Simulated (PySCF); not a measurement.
# C₆H₉NS: a tour of settings

Aim: see how C₆H₉NS (`C/N=C/[C@@H]1CC=CS1`) answers to the choice of functional, basis, grid and SCF options.

Computed with PySCF 2.14.0, with density-fitted response routines of our own, on a single molecule, in the gas phase or a continuum. Atoms count from 0, in the outputs and in this text.

## (1) The molecule as given

17 atoms, charge 0, multiplicity 1; geometry from: GFN2-xTB.

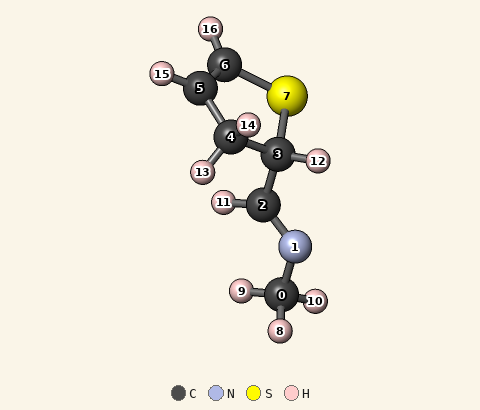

As it starts; carbon dark grey, nitrogen light blue, sulfur yellow, hydrogen pink, atoms numbered; sticks join atoms by distance.

## (2) Shielding tensors: LDA/pcSseg-1

What the job is given:

```
{"job": {"kind": "nmr", "xc": "LDA", "basis": "pcSseg-1", "pop": false, "scf": {"level_shift": 0.2, "conv": 1e-08}}, "charge": 0, "multiplicity": 1}
C      3.167623     0.167008    -0.149328
N      1.955002    -0.581908    -0.215794
C      0.852728    -0.043694     0.042367
C     -0.411929    -0.827986     0.001113
C     -1.477246    -0.173539    -0.891706
C     -2.468956     0.520560    -0.007879
C     -2.377713     0.248363     1.284349
S     -1.086909    -0.848355     1.724030
H      3.655342     0.112502    -1.123300
H      3.022468     1.219242     0.132171
H      3.821745    -0.317242     0.576601
H      0.742058     1.013469     0.330631
H     -0.192555    -1.857743    -0.278524
H     -1.004134     0.529566    -1.582110
H     -1.988961    -0.930074    -1.494487
H     -3.213542     1.169497    -0.436058
H     -3.002018     0.612364     2.078013
```

With the program's defaults for keys left out, this is: GIAO LDA/pcSseg-1 NMR shielding, non-relativistic, gas phase.

The run is started by

```bash
OMP_NUM_THREADS=1 python probes_run.py task.json out
```

This one command runs all jobs of the session in turn.

Output:

```text
final grid: 138336 points
cycle   1  E = -682.8829480657  dE =  8.760e-01  |g| = 4.315e-01  |ddm| = 3.812e+00
cycle   2  E = -682.8762702194  dE =  6.678e-03  |g| = 5.445e-01  |ddm| = 9.737e-01
cycle   3  E = -682.9339756953  dE = -5.771e-02  |g| = 1.175e-01  |ddm| = 2.785e-01
cycle   4  E = -682.9377287443  dE = -3.753e-03  |g| = 3.240e-02  |ddm| = 1.306e-01
cycle   5  E = -682.9379973522  dE = -2.686e-04  |g| = 8.190e-03  |ddm| = 4.740e-02
cycle   6  E = -682.9380125638  dE = -1.521e-05  |g| = 5.012e-03  |ddm| = 1.290e-02
cycle   7  E = -682.9380168387  dE = -4.275e-06  |g| = 2.325e-03  |ddm| = 4.199e-03
cycle   8  E = -682.9380179838  dE = -1.145e-06  |g| = 7.078e-04  |ddm| = 1.817e-03
cycle   9  E = -682.9380181070  dE = -1.232e-07  |g| = 1.315e-04  |ddm| = 6.568e-04
cycle  10  E = -682.9380181126  dE = -5.649e-09  |g| = 3.432e-05  |ddm| = 1.722e-04
level shift removed, Fock matrix diagonalised once more
converged SCF energy = -682.9380181126

GIAO shielding tensors (ppm)
atom      isotropic    diamagn.    paramagn.     s11        s22        s33       span
  0 C      130.946     248.314    -117.367    101.473    114.370    176.996     75.523
  1 N     -106.283     326.158    -432.441   -467.804    -99.128    248.083    715.887
  2 C       16.473     256.389    -239.916    -75.674     42.228     82.865    158.538
  3 C      121.405     249.420    -128.015     89.417    129.577    145.222     55.805
  4 C      137.337     247.851    -110.514    103.043    143.333    165.636     62.593
  5 C       56.413     254.624    -198.210    -31.746     79.268    121.717    153.464
  6 C       45.783     260.010    -214.226    -44.718     63.219    118.849    163.567
  7 S      347.644    1056.582    -708.938    154.650    223.248    665.034    510.384
  8 H       27.291      27.521      -0.231     24.335     25.894     31.643      7.308
  9 H       28.247      29.274      -1.028     26.333     26.751     31.656      5.323
 10 H       27.296      27.242       0.054     24.323     25.895     31.670      7.347
 11 H       23.665      32.340      -8.676     22.018     23.774     25.202      3.183
 12 H       26.782      31.803      -5.021     23.994     24.637     31.715      7.720
 13 H       28.222      30.560      -2.338     24.198     27.247     33.221      9.023
 14 H       27.672      28.815      -1.143     22.589     26.507     33.921     11.332
 15 H       25.986      29.177      -3.191     23.784     24.816     29.357      5.572
 16 H       25.492      29.468      -3.976     23.663     24.896     27.916      4.253
```

Wall time 36 s (1 thread of AMD EPYC 7R13, shared host); peak memory 0.7 GiB.

Shifts follow as δ = σ(reference) − σ, with reference shieldings (ppm) from runs at the same level and on the same kind of geometry: 1H TMS 31.27, 13C TMS 183.3, 15N NH3 273.9. The references are single molecules in the gas phase, so shifts against H2O, NH3, PH3, H3PO4 or CFCl3 are not on the usual liquid scales and can be off by tens of ppm. Atoms listed in one row are averaged.

```
      atoms                              environment  σ (ppm)  δ (ppm)
         C2                               C=N carbon     16.5    166.8
         C6                                alkene CH     45.8    137.5
         C5                                alkene CH     56.4    126.9
         C3                       sp3 CH bonded to S    121.4     61.9
         C0                methyl carbon bonded to N    130.9     52.4
         C4                          allylic sp3 CH2    137.3     46.0
        H11                 hydrogen on a C=N carbon    23.66     7.61
        H16                 hydrogen on an alkene CH    25.49     5.78
        H15                 hydrogen on an alkene CH    25.99     5.29
        H12        hydrogen on an sp3 CH bonded to S    26.78     4.49
H8, H9, H10  hydrogen on a methyl carbon bonded to N    27.61     3.66
        H14           hydrogen on an allylic sp3 CH2    27.67     3.60
        H13           hydrogen on an allylic sp3 CH2    28.22     3.05
         N1                           imine nitrogen   -106.3    380.2
         S7                           sulfide sulfur      348        –
```

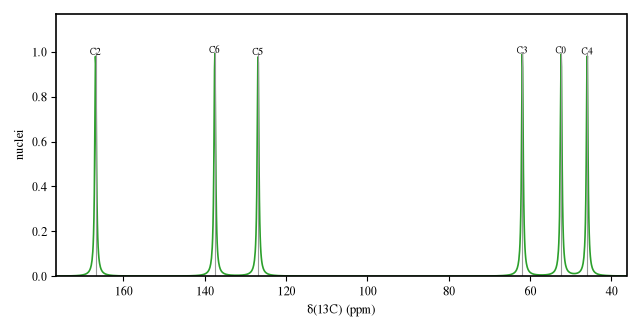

13C lines at the computed shifts, without couplings. Lines are broadened to a width of 0.48 ppm (Lorentzian).

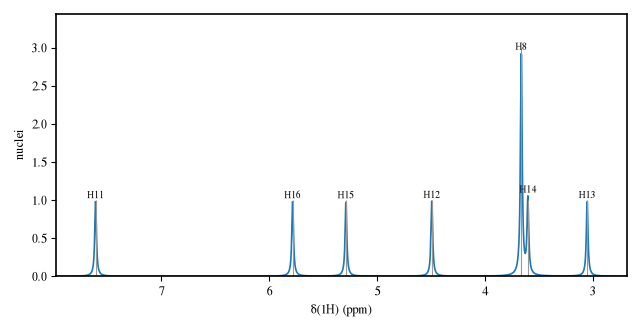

1H lines at the computed shifts, without couplings. Lines are broadened to a width of 0.02 ppm (Lorentzian).

Ring of atoms C3, C4, C5, C6, S7: NICS(0) -4.3, NICS(1) -2.2, NICS(1)zz -0.7 ppm (means of both faces). The ring holds saturated atoms, so no π current runs round it: these values come from its σ bonds, any local π bonds and neighbouring rings, and say nothing of aromaticity.

## (3) Nuclear shieldings: LDA/IGLO-II

Settings changed since step 2:

```diff
@@ -1,2 +1,2 @@
-{"job": {"kind": "nmr", "xc": "LDA", "basis": "pcSseg-1", "pop": false, "scf": {"level_shift": 0.2, "conv": 1e-08}}, "charge": 0, "multiplicity": 1}
+{"job": {"kind": "nmr", "xc": "LDA", "basis": "IGLO-II", "pop": false}, "charge": 0, "multiplicity": 1}
 C      3.167623     0.167008    -0.149328
```

Level: GIAO LDA/IGLO-II NMR shielding, non-relativistic, gas phase.

Output:

```text
coarse grid: 14784 points
cycle   1  E = -682.9315860552  dE =  8.464e-01  |g| = 6.434e-01  |ddm| = 3.475e+00
cycle   2  E = -682.7547040111  dE =  1.769e-01  |g| = 1.018e+00  |ddm| = 1.779e+00
cycle   3  E = -683.0000652623  dE = -2.454e-01  |g| = 3.203e-01  |ddm| = 1.374e+00
cycle   4  E = -683.0208157577  dE = -2.075e-02  |g| = 1.480e-01  |ddm| = 3.838e-01
cycle   5  E = -683.0254966007  dE = -4.681e-03  |g| = 4.276e-02  |ddm| = 1.340e-01
cycle   6  E = -683.0259389805  dE = -4.424e-04  |g| = 1.134e-02  |ddm| = 5.296e-02
cycle   7  E = -683.0259587014  dE = -1.972e-05  |g| = 5.807e-03  |ddm| = 1.355e-02
cycle   8  E = -683.0259663771  dE = -7.676e-06  |g| = 2.102e-03  |ddm| = 6.099e-03
final grid: 138336 points
cycle   9  E = -683.0470866684  dE = -5.769e-05  |g| = 7.626e-03  |ddm| = 3.447e-02
cycle  10  E = -683.0470128440  dE =  7.382e-05  |g| = 1.817e-02  |ddm| = 2.027e-02
cycle  11  E = -683.0470984097  dE = -8.557e-05  |g| = 3.088e-03  |ddm| = 1.710e-02
cycle  12  E = -683.0471010691  dE = -2.659e-06  |g| = 4.896e-04  |ddm| = 3.244e-03
cycle  13  E = -683.0471011025  dE = -3.331e-08  |g| = 2.542e-04  |ddm| = 5.025e-04
cycle  14  E = -683.0471011173  dE = -1.487e-08  |g| = 8.249e-05  |ddm| = 2.630e-04
cycle  15  E = -683.0471011185  dE = -1.217e-09  |g| = 3.201e-05  |ddm| = 8.973e-05
cycle  16  E = -683.0471011188  dE = -2.103e-10  |g| = 6.565e-06  |ddm| = 2.824e-05
converged SCF energy = -683.0471011188

GIAO shielding tensors (ppm)
atom      isotropic    diamagn.    paramagn.     s11        s22        s33       span
  0 C      132.328     245.925    -113.597    101.813    116.378    178.793     76.980
  1 N      -99.915     319.685    -419.600   -448.411    -95.450    244.115    692.526
  2 C       17.867     254.471    -236.604    -71.695     40.786     84.509    156.205
  3 C      121.750     244.660    -122.910     89.454    130.576    145.221     55.767
  4 C      138.074     244.402    -106.328    103.199    144.250    166.773     63.574
  5 C       57.961     251.989    -194.028    -28.930     80.412    122.401    151.331
  6 C       47.526     252.933    -205.407    -41.489     63.937    120.130    161.618
  7 S      342.849    1056.838    -713.990    152.373    215.866    660.307    507.933
  8 H       27.742      28.494      -0.752     24.881     26.440     31.904      7.023
  9 H       28.595      29.919      -1.325     26.559     27.238     31.986      5.428
 10 H       27.757      28.326      -0.569     24.876     26.448     31.946      7.070
 11 H       23.880      32.148      -8.268     22.062     24.099     25.479      3.417
 12 H       27.113      32.042      -4.929     24.474     25.088     31.778      7.304
 13 H       28.470      30.536      -2.066     24.473     27.616     33.320      8.847
 14 H       27.974      29.607      -1.634     22.876     26.998     34.048     11.172
 15 H       26.287      28.473      -2.186     24.148     25.143     29.572      5.424
 16 H       25.755      28.852      -3.097     24.235     25.138     27.892      3.657
```

Run time: 36 s. Hardware: 1 thread of AMD EPYC 7R13, shared host; peak memory 0.82 GiB.

In short: δ C2 165.9, C6 136.2, C5 125.8, C3 62.0, H11 7.76, H16 5.88 ppm.

## (4) Shielding tensors: BLYP/ANO-RCC-VDZP

Settings changed since step 3:

```diff
@@ -1,2 +1,2 @@
-{"job": {"kind": "nmr", "xc": "LDA", "basis": "IGLO-II", "pop": false}, "charge": 0, "multiplicity": 1}
+{"job": {"kind": "nmr", "xc": "BLYP", "basis": "ANO-RCC-VDZP", "pop": false, "scf": {"damp": 0.1}}, "charge": 0, "multiplicity": 1}
 C      3.167623     0.167008    -0.149328
```

With the program's defaults for keys left out, this is: GIAO BLYP/ANO-RCC-VDZP NMR shielding, non-relativistic, gas phase.

Output:

```text
damping 0.10 in the first 6 cycles
final grid: 138336 points
cycle   1  E = -686.5423934716  dE =  9.386e-01  |g| = 5.871e-01  |ddm| = 5.974e+00
cycle   2  E = -686.4263207317  dE =  1.161e-01  |g| = 8.913e-01  |ddm| = 1.902e+00
cycle   3  E = -685.8619893360  dE =  5.643e-01  |g| = 1.738e+00  |ddm| = 3.016e+00
cycle   4  E = -681.6721252115  dE =  4.190e+00  |g| = 3.461e+00  |ddm| = 6.873e+00
cycle   5  E = -646.0343342779  dE =  3.564e+01  |g| = 9.147e+00  |ddm| = 1.579e+01
cycle   6  E = -530.3645830539  dE =  1.157e+02  |g| = 1.378e+01  |ddm| = 3.739e+01
cycle   7  E = -205.4803987581  dE =  3.249e+02  |g| = 2.269e+01  |ddm| = 4.704e+01
cycle   8  E = -590.1037471683  dE = -3.846e+02  |g| = 1.355e+01  |ddm| = 3.803e+01
cycle   9  E = -537.5995521879  dE =  5.250e+01  |g| = 1.456e+01  |ddm| = 2.616e+01
cycle  10  E = -677.7016065129  dE = -1.401e+02  |g| = 4.873e+00  |ddm| = 1.916e+01
cycle  11  E = -666.5721185027  dE =  1.113e+01  |g| = 6.184e+00  |ddm| = 2.122e+01
cycle  12  E = -683.0421308126  dE = -1.647e+01  |g| = 3.090e+00  |ddm| = 1.803e+01
cycle  13  E = -684.8810951105  dE = -1.839e+00  |g| = 2.360e+00  |ddm| = 5.364e+00
cycle  14  E = -686.3465738446  dE = -1.465e+00  |g| = 9.775e-01  |ddm| = 3.905e+00
cycle  15  E = -686.5907858291  dE = -2.442e-01  |g| = 4.369e-01  |ddm| = 1.594e+00
cycle  16  E = -686.6278419243  dE = -3.706e-02  |g| = 2.174e-01  |ddm| = 6.440e-01
cycle  17  E = -686.6390825055  dE = -1.124e-02  |g| = 8.703e-02  |ddm| = 3.178e-01
cycle  18  E = -686.6409485943  dE = -1.866e-03  |g| = 3.052e-02  |ddm| = 1.193e-01
cycle  19  E = -686.6411217021  dE = -1.731e-04  |g| = 1.811e-02  |ddm| = 4.363e-02
cycle  20  E = -686.6411883687  dE = -6.667e-05  |g| = 9.403e-03  |ddm| = 2.803e-02
cycle  21  E = -686.6412072628  dE = -1.889e-05  |g| = 2.668e-03  |ddm| = 1.094e-02
cycle  22  E = -686.6412086358  dE = -1.373e-06  |g| = 1.266e-03  |ddm| = 3.859e-03
cycle  23  E = -686.6412090527  dE = -4.168e-07  |g| = 3.105e-04  |ddm| = 1.651e-03
cycle  24  E = -686.6412090772  dE = -2.449e-08  |g| = 1.131e-04  |ddm| = 4.236e-04
cycle  25  E = -686.6412090785  dE = -1.371e-09  |g| = 8.891e-05  |ddm| = 2.336e-04
cycle  26  E = -686.6412090807  dE = -2.163e-09  |g| = 3.111e-05  |ddm| = 1.384e-04
cycle  27  E = -686.6412090809  dE = -2.553e-10  |g| = 5.590e-06  |ddm| = 4.257e-05
converged SCF energy = -686.6412090809

GIAO shielding tensors (ppm)
atom      isotropic    diamagn.    paramagn.     s11        s22        s33       span
  0 C      132.978     239.737    -106.759    104.828    119.738    174.368     69.541
  1 N      -74.576     321.659    -396.234   -378.322    -84.078    238.672    616.994
  2 C       27.297     257.369    -230.071    -60.569     50.607     91.855    152.424
  3 C      122.092     247.854    -125.762     91.866    128.778    145.632     53.766
  4 C      139.360     244.182    -104.822    109.150    144.822    164.108     54.958
  5 C       67.337     248.414    -181.077    -12.666     86.661    128.015    140.680
  6 C       57.482     249.257    -191.775    -24.342     73.117    123.671    148.013
  7 S      420.519    1071.959    -651.440    240.360    307.822    713.376    473.016
  8 H       28.047      28.491      -0.445     25.269     26.903     31.967      6.698
  9 H       28.812      31.611      -2.799     26.934     27.394     32.108      5.175
 10 H       28.078      28.076       0.002     25.324     26.889     32.022      6.698
 11 H       23.976      37.503     -13.527     22.104     24.477     25.347      3.243
 12 H       27.587      33.348      -5.761     24.881     25.970     31.909      7.027
 13 H       28.879      33.833      -4.954     25.135     28.160     33.341      8.206
 14 H       28.343      29.247      -0.904     23.488     27.493     34.047     10.559
 15 H       26.493      28.997      -2.504     24.769     25.289     29.422      4.653
 16 H       25.724      29.388      -3.664     24.355     25.359     27.457      3.102
```

Wall time 3.9 min (1 thread of AMD EPYC 7R13, shared host); peak memory 0.79 GiB.

Key values: δ C2 154.7, C6 124.5, C5 114.7, C3 59.9, H11 7.88, H16 6.13 ppm.

(Continued in part 2 of 2.)
